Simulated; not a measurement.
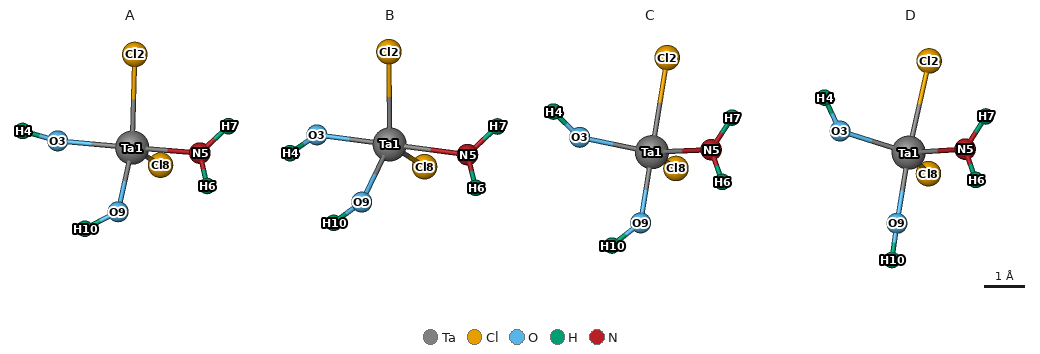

4 geometries from one relaxation of TaNH4O2Cl2, in shuffled order. The picture is a ball-and-stick view, seen at a tilt.

The run prepares the start of a later molecular dynamics calculation, from a guessed geometry.

These are results of RHF/def2-SVP, not measurements. (no spin polarisation; force threshold 0.02 eV/Å; at most 40 steps)

Put them in the order of the run, from the start to the converged end.

Answer. B, A, C, D. They are steps 0, 5, 10, 23, at +2.379 eV, +0.378 eV, +0.117 eV relative to the last. After 21 accepted moves (23 points after the start) the energy has fallen by 2.379 eV. The largest force component goes from 3.3 to 0.0028 eV/Å. The line search rejected the trial steps at points 12, 15 of the run, counted from 0. H4 moves most after the best rigid fit: 1.60 Å. By element the largest moves are H 1.60 Å, Cl 1.49 Å, O 1.16 Å, N 0.66 Å, Ta 0.28 Å. Among the contacts that change: Ta1–N5 2.160 → 1.962 Å, Ta1–O9 2.020 → 1.863 Å, Ta1–O3 2.020 → 1.887 Å, Ta1–Cl8 2.470 → 2.364 Å. Bond angles that change, for instance: Ta1–O9–H10 109.5° → 171.2°, O3–Ta1–N5 180.0° → 118.5°, Cl2–Ta1–O9 120.0° → 175.8°. The run took 70 s on 2 threads of Arm Neoverse V1 (shared host), peak memory 0.32 GiB.

Limits of the set-up: Hartree-Fock leaves out electron correlation.
